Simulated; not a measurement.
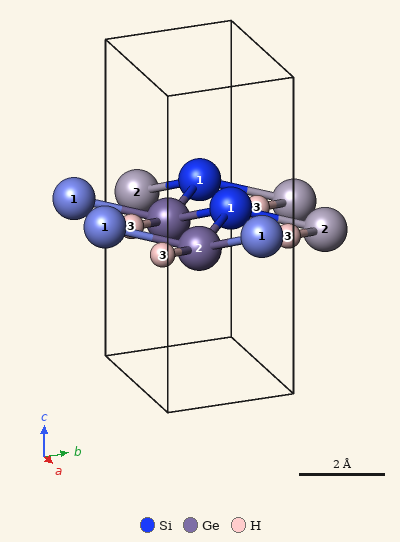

The structure as given in the input (ball-and-stick view of the 2 × 1 repeat of the cell, with the vacuum cut short, seen slightly off an axis; neighbours outside the cell are drawn fainter; atoms are numbered from 1 in the order of the input).

Geometry relaxation, with input and output: GeSiH (part 1 of 3)

The run: geometry relaxation of GeSiH (slab, 3 atoms in the cell). Method and program: DFT PBE+D3(BJ), scalar-relativistic, plane waves, PAW, PAW set soft_1, spin-polarised.

The input holds or restrains some coordinates. Figures and captions count atoms from 1; the log counts them from 0 in places.

**Input**
```yaml
crystal:
  lattice:
    - [3.9206508983, 0.0, 0.0]
    - [-1.9603254491, 3.3953832773, 0.0]
    - [0.0, 0.0, 16.0880098198]
  atoms:
    - { symbol: Si, position: [0.3333333333, 0.6666666667, 0.2851819381] }
    - { symbol: Ge, position: [0.6666666667, 0.3333333333, 0.2486323694] }
    - { symbol: H, position: [0.8333333333, 1.0, 0.255486806], spin: 1.0 }
basis:
  ecutwfc: 420
kpoints:
  mp_grid: { grid: [9, 9, 1] }
hamiltonian:
  xc: pbe
  pseudopotentials: { kind: paw, paw: { folder: soft_1 } }
  dispersion: d3bj
scf:
  occupations: { method: gaussian, width: 0.1 }
output:
  forces: true
  eigenvalues: true
  populations: true
magnetization:
  spin_polarized: true
relax:
  adjacent_minimum: "off"
  f_tol: 0.025
  max_steps: 16
  constraints: [{ sites: [0, 1] }, { sites: [2], fix: xy }]
efield:
  axis: 3
  dipole_correction: true
  ramp_width: 0.04
```

Run on 1 thread of Intel Xeon (Granite Rapids), 32 GiB of memory available, shared host.

Run as:
```bash
dft run input.yaml --threads 1 --pin off --max-ram 3072MiB --backend cpu --events-out ev --progress --plain --runs-dir out
```

**Log**
```
Engine: dft, x86_64-unknown-linux-gnu
Pseudopotentials: kind: paw
Pseudopotential: Si, paw, valence charge 4, recommended cutoff 420 eV (normal), [file]
Pseudopotential: Ge, paw, valence charge 14, recommended cutoff 420 eV (normal), [file]
Pseudopotential: H, paw, valence charge 1, recommended cutoff 420 eV (normal), [file]
Functional definition: PBE
  parameter kappa = 0.804
  parameter beta = 0.06672455060314922
  exchange = pbe_x(kappa = kappa, mu = beta*pi^2/3)
  correlation = pbe_c(beta = beta)
Crystal: 3 atoms, lattice volume = 214.165 Å³
Basis set: ecut = 420 eV, 4229 PW (Γ), exchange–correlation on 54×54×216 points (8 copies of the dense FFT grid, shifted against one another)
Bands: 14, of which v1, the nominal top of the filled ones, is band 10 counted from 1 (9 counted from 0)
Symmetry: 1 space group operations
k-points: 41 of 81 (time reversal used)
Non-local potential: Si, projectors of the file, l = 0: 2, l = 1: 2, l = 2: 1
Non-local potential: Ge, projectors of the file, l = 0: 2, l = 1: 2, l = 2: 3, l = 3: 1
Non-local potential: H, projectors of the file, l = 0: 2, l = 1: 1
PAW form: soft (Blöchl's): semilocal exchange-correlation on the pseudo side does not see the compensation charge
PAW one-centre angular grid: Si, 110 points (default); XC on 64 Gauss nodes
PAW one-centre angular grid: Ge, 590 points (default); XC on 64 Gauss nodes
PAW one-centre angular grid: H, 110 points (default); XC on 64 Gauss nodes
Initial density: superposition of atomic densities (neutral atoms: chi_scale 0, normalization atom)
Starting moments: Σ|m| = 1 μB on 1 of 3 sites
Initial wavefunctions: pseudopotential atomic-orbital guess
Functional: x = pbe(κ = 0.804, μ = 0.2195149727645171), c = pbe(β = 0.06672455060314922)
SCF iter   1: F=—  HF=-4943.741374 eV  |F-HF|=—  |Δ(HF+E_count)|=         —  Δρ=1.42e-2 (↑8.76e-3 ↓1.42e-2)  dr2=8.77e-1  dr2_m=1.25e-1  M=0.506 μB ∫|m|=0.518 μB  β_m=0.30  ethr=3.10e-3  p=-0.000 e·Å  D=-4.84e-7 V/Å  ΔV_dip=0.00 eV  dr2_dipole=2.83e-4  V_vac-E_F(+/−)=5.85/5.85 eV  ⟨swp⟩=9.1  Hψ=9184  notcnv=0
efield: sawtooth ramp at fractional position 0.7469 (placed from the atoms, in the widest stretch of the axis that holds none; the zero of the levels goes with the place), width 0.0400; the density the first Hamiltonian is built on has a dipole p = -0.000 e·Å; the dipole correction subtracts the counter field D = -4.84e-7 V/Å, which shifts the + side's vacuum level by +0.00 eV against the − side's; the planar-averaged density in the ramp window peaks in size at 8.2e-7 e/Å³
preconditioner: auto → LDOS  [metal: Δε(μ)=0.085 eV  Ē_g=9.337 eV  σ=0.100 eV  W_gap=0.39  n_scr=8 (ndim 8)  ℏωp=7.6 eV  f_vac=0.676  D(μ)=1.37/eV (n_scr^D=4)]
spin=Collinear: LDOS preconditioning applied to the charge; magnetization (m = ρ↑ − ρ↓) channel mixes plain (no charge-response kernel on spin).
SCF iter   2: F=—  HF=-4943.881734 eV  |F-HF|=—  |Δ(HF+E_count)|=   1.40e-1  Δρ=1.25e-2 (↑6.05e-3 ↓1.25e-2)  dr2=5.09e-1  dr2_m=1.00e-1  M=0.372 μB ∫|m|=0.386 μB  β_m=0.30  ethr=3.10e-3  p=0.001 e·Å  D=7.28e-4 V/Å  ΔV_dip=-0.01 eV  dr2_dipole=8.52e-5  V_vac-E_F(+/−)=5.47/5.48 eV  ⟨swp⟩=2.4  Hψ=2339  notcnv=0  defer=15  κ⁻¹=1.0e0(r=1)
SCF iter   3: F=—  HF=-4943.866525 eV  |F-HF|=—  |Δ(HF+E_count)|=   1.52e-2  Δρ=8.03e-3 (↑4.17e-3 ↓8.03e-3)  dr2=5.66e-2  dr2_m=6.64e-2  M=0.355 μB ∫|m|=0.363 μB  β_m=0.30  ethr=2.68e-3  p=0.001 e·Å  D=9.93e-4 V/Å  ΔV_dip=-0.02 eV  dr2_dipole=1.66e-4  V_vac-E_F(+/−)=4.50/4.51 eV  ⟨swp⟩=3.3  Hψ=2490  notcnv=0  defer=16  κ⁻¹=2.8e-2(r=2)
SCF iter   4: F=—  HF=-4943.938449 eV  |F-HF|=—  |Δ(HF+E_count)|=   7.19e-2  Δρ=6.55e-3 (↑3.06e-3 ↓6.55e-3)  dr2=3.78e-2  dr2_m=4.27e-2  M=0.330 μB ∫|m|=0.336 μB  β_m=0.30  ethr=2.98e-4  p=-0.004 e·Å  D=-3.52e-3 V/Å  ΔV_dip=0.06 eV  dr2_dipole=1.52e-6  V_vac-E_F(+/−)=4.51/4.45 eV  ⟨swp⟩=2.4  Hψ=2185  notcnv=0  defer=11  κ⁻¹=1.4e-2(r=3)
SCF iter   5: F=—  HF=-4943.976239 eV  |F-HF|=—  |Δ(HF+E_count)|=   3.78e-2  Δρ=4.90e-3 (↑2.76e-3 ↓4.90e-3)  dr2=1.57e-2  dr2_m=2.80e-2  M=0.311 μB ∫|m|=0.316 μB  β_m=0.30  ethr=1.99e-4  p=-0.009 e·Å  D=-7.47e-3 V/Å  ΔV_dip=0.12 eV  dr2_dipole=1.05e-4  V_vac-E_F(+/−)=4.44/4.32 eV  ⟨swp⟩=2.2  Hψ=1659  notcnv=0  defer=11  κ⁻¹=3.9e-4(r=4)
SCF iter   6: F=—  HF=-4943.996211 eV  |F-HF|=—  |Δ(HF+E_count)|=   2.00e-2  Δρ=3.65e-3 (↑2.52e-3 ↓3.65e-3)  dr2=4.37e-3  dr2_m=1.85e-2  M=0.287 μB ∫|m|=0.291 μB  β_m=0.30  ethr=8.25e-5  p=-0.008 e·Å  D=-6.47e-3 V/Å  ΔV_dip=0.10 eV  dr2_dipole=9.83e-6  V_vac-E_F(+/−)=4.40/4.29 eV  ⟨swp⟩=1.9  Hψ=1432  notcnv=0  defer=10  κ⁻¹=8.5e-5(r=5)
SCF iter   7: F=—  HF=-4944.009507 eV  |F-HF|=—  |Δ(HF+E_count)|=   1.33e-2  Δρ=2.81e-3 (↑2.24e-3 ↓2.81e-3)  dr2=1.52e-3  dr2_m=1.24e-2  M=0.261 μB ∫|m|=0.265 μB  β_m=0.30  ethr=2.30e-5  p=-0.008 e·Å  D=-6.63e-3 V/Å  ΔV_dip=0.11 eV  dr2_dipole=4.61e-6  V_vac-E_F(+/−)=4.39/4.29 eV  ⟨swp⟩=2.0  Hψ=1503  notcnv=0  defer=10  κ⁻¹=7.6e-5(r=6)
SCF iter   8: F=—  HF=-4944.018469 eV  |F-HF|=—  |Δ(HF+E_count)|=   8.96e-3  Δρ=2.27e-3 (↑1.86e-3 ↓2.27e-3)  dr2=5.88e-4  dr2_m=8.36e-3  M=0.237 μB ∫|m|=0.241 μB  β_m=0.93  ethr=8.02e-6  p=-0.008 e·Å  D=-6.39e-3 V/Å  ΔV_dip=0.10 eV  dr2_dipole=4.13e-6  V_vac-E_F(+/−)=4.41/4.30 eV  ⟨swp⟩=2.0  Hψ=1589  notcnv=0  defer=10
Mixer restart at iter 8: flushing history
spin-set hold released at iteration 8 (site moments contracting): the magnetisation degrees of freedom join the quasi-Newton model from the next iteration; the mixer history was flushed
SCF iter   9: F=—  HF=-4944.032170 eV  |F-HF|=—  |Δ(HF+E_count)|=   1.37e-2  Δρ=1.19e-3 (↑8.10e-4 ↓1.19e-3)  dr2=6.83e-4  dr2_m=1.92e-3  M=0.169 μB ∫|m|=0.172 μB  β_m=0.43  ethr=3.09e-6  p=-0.007 e·Å  D=-6.19e-3 V/Å  ΔV_dip=0.10 eV  dr2_dipole=1.34e-6  V_vac-E_F(+/−)=4.41/4.31 eV  ⟨swp⟩=3.0  Hψ=1816  notcnv=0  defer=10
density mixer auto → msr1: a metal under ldos (density of states about μ 1.00 of a free-electron gas's, 8 screened modes)
SCF iter  10: F=—  HF=-4944.037159 eV  |F-HF|=—  |Δ(HF+E_count)|=   4.99e-3  Δρ=4.50e-4 (↑4.20e-4 ↓4.50e-4)  dr2=3.85e-4  dr2_m=3.00e-4  M=0.094 μB ∫|m|=0.097 μB  β_m=0.72  ethr=3.09e-6  p=-0.007 e·Å  D=-6.09e-3 V/Å  ΔV_dip=0.10 eV  dr2_dipole=2.83e-7  V_vac-E_F(+/−)=4.41/4.31 eV  ⟨swp⟩=3.0  Hψ=1798  notcnv=0  defer=10
SCF iter  11: F=—  HF=-4944.039078 eV  |F-HF|=—  |Δ(HF+E_count)|=   1.92e-3  Δρ=1.59e-4 (↑1.59e-4 ↓1.43e-4)  dr2=5.86e-5  dr2_m=3.30e-5  M=0.028 μB ∫|m|=0.030 μB  β_m=0.77  ethr=2.02e-6  p=-0.007 e·Å  D=-6.13e-3 V/Å  ΔV_dip=0.10 eV  dr2_dipole=1.50e-9  V_vac-E_F(+/−)=4.41/4.31 eV  ⟨swp⟩=3.3  Hψ=2119  notcnv=0  defer=10
SCF iter  12: F=—  HF=-4944.039223 eV  |F-HF|=—  |Δ(HF+E_count)|=   1.45e-4  Δρ=5.31e-5 (↑5.31e-5 ↓4.05e-5)  dr2=7.64e-6  dr2_m=2.69e-6  M=0.007 μB ∫|m|=0.008 μB  β_m=0.82  ethr=8.22e-8  p=-0.007 e·Å  D=-6.20e-3 V/Å  ΔV_dip=0.10 eV  dr2_dipole=5.82e-9  V_vac-E_F(+/−)=4.41/4.31 eV  ⟨swp⟩=8.4  Hψ=7948  notcnv=0
SCF iter  13: F=—  HF=-4944.039242 eV  |F-HF|=—  |Δ(HF+E_count)|=   1.99e-5  Δρ=1.70e-5 (↑1.61e-5 ↓1.70e-5)  dr2=1.10e-6  dr2_m=2.66e-7  M=0.002 μB ∫|m|=0.002 μB  β_m=0.82  ethr=4.02e-8  p=-0.007 e·Å  D=-6.19e-3 V/Å  ΔV_dip=0.10 eV  dr2_dipole=2.79e-9  V_vac-E_F(+/−)=4.41/4.31 eV  ⟨swp⟩=8.0  Hψ=5591  notcnv=0
SCF iter  14: F=—  HF=-4944.039244 eV  |F-HF|=—  |Δ(HF+E_count)|=   1.65e-6  Δρ=7.98e-6 (↑7.98e-6 ↓6.25e-6)  dr2=2.43e-7  dr2_m=4.44e-8  M=-0.000 μB ∫|m|=0.001 μB  β_m=0.78  ethr=5.80e-9  p=-0.007 e·Å  D=-6.18e-3 V/Å  ΔV_dip=0.10 eV  dr2_dipole=3.27e-9  V_vac-E_F(+/−)=4.41/4.31 eV  ⟨swp⟩=6.9  Hψ=5121  notcnv=0
SCF iter  15: F=—  HF=-4944.039244 eV  |F-HF|=—  |Δ(HF+E_count)|=   1.89e-7  Δρ=4.34e-6 (↑4.34e-6 ↓3.66e-6)  dr2=4.59e-8  dr2_m=2.05e-8  M=-0.000 μB ∫|m|=0.001 μB  β_m=0.84  ethr=1.28e-9  p=-0.007 e·Å  D=-6.19e-3 V/Å  ΔV_dip=0.10 eV  dr2_dipole=1.21e-9  V_vac-E_F(+/−)=4.41/4.31 eV  ⟨swp⟩=4.9  Hψ=4502  notcnv=0
SCF iter  16: F=—  HF=-4944.039244 eV  |F-HF|=—  |Δ(HF+E_count)|=   1.61e-7  Δρ=2.16e-6 (↑2.16e-6 ↓1.63e-6)  dr2=1.09e-8  dr2_m=5.36e-9  M=-0.000 μB ∫|m|=0.000 μB  β_m=0.92  ethr=2.41e-10  p=-0.007 e·Å  D=-6.18e-3 V/Å  ΔV_dip=0.10 eV  dr2_dipole=5.03e-10  V_vac-E_F(+/−)=4.41/4.31 eV  ⟨swp⟩=5.2  Hψ=3940  notcnv=0
SCF iter  17: F=-4944.039244 eV  HF=-4944.039244 eV  |F-HF|=5.09e-9  |Δ(HF+E_count)|=   2.92e-8  Δρ=8.81e-7 (↑8.81e-7 ↓7.86e-7)  dr2=5.81e-9  dr2_m=7.36e-10  M=-0.000 μB ∫|m|=0.000 μB  ethr=5.75e-11  p=-0.007 e·Å  D=-6.19e-3 V/Å  ΔV_dip=0.10 eV  dr2_dipole=5.75e-10  V_vac-E_F(+/−)=4.41/4.31 eV  ⟨swp⟩=3.7  Hψ=3411  notcnv=0
WARN: the starting moments were not kept: the SCF closed with an absolute magnetisation of 1.3e-4 μB, where they sum to 1 μB in size (1 site). That is at most 0.1 of that sum. Measured as dr2_m measures the in/out step, that magnetisation stands 2.6e-9 eV from none, at or under the dr2_threshold of 1.6e-5 eV: it is no larger than a step whose dr2_m would equal this threshold. The system may hold no moment; this SCF shows only that its start led to no more than that. To try another start: raise the starting moments (crystal.atoms[].spin, magnetization.per_species, magnetization.initial_magnetization, or on a non-collinear deck that types none of these the spinor_matrix: blocks that start its atoms; where the total moment is fixed, keep their sum and leave initial_magnetization as it is; typed ones take the place of any that the run laid by itself, positive ones on a crystal's lanthanoids without a Hubbard term where scf.initial_density.shell_occupations: [] is typed) or, if the notice of its spin-set hold's release reads "site moments contracting" or "site moments show no strong build", lengthen the hold (scf.mixing.spin_hold: { on: { confirm: 4 } }). Each may lead to a state that holds a moment. A second SCF, from the converged charge density, with the starting moments and any scf.initial_density.shell_occupations laid on it anew, would have followed, and was not run: the deck does not ask for one (magnetization.retry_lost_moments is false, the default). To let it run, set magnetization.retry_lost_moments: true and run the deck again, where that key's refused combinations let it; where memory then withholds it, that run's warning says so.
SCF 1 converged in 17 iterations: F = -4944.039244 eV  dr2 = 5.81e-9
  greatest PAW one-centre occupation: 0.998 electrons in one spin orbital (limit 2), on the Ge atom at site 1 (counted from 0), in its partial waves of l = 2
relax step   1: F+E_penalty+E_count = -4944.03924447 eV  Δ(F+E_penalty+E_count) = +0.000e0 eV  max|allowed force component| = 2.585e-2 eV/Å  Δτ_max = 0.0000 Å  (17 SCF iters, dr2 threshold 1.56e-5 eV, accepted)
Initial density: handed on by an earlier stage of this run
Starting moments: Σ|m| = 1 μB on 1 of 3 sites; this step starts from the density that it was given
Initial wavefunctions: those handed on with the density
iter 1 solved again at ethr=9.89e-7 eV; its pass at ethr=3.10e-3 eV (dr2=1.88e-4 eV) is discarded
```

Time and hardware: the PBE+D3(BJ) relaxation behind this (3 atoms in its input) took 3.2 min of wall time on one thread of Intel Xeon 6975P-C (Granite Rapids). The machine was shared with other jobs. The program was a development build.
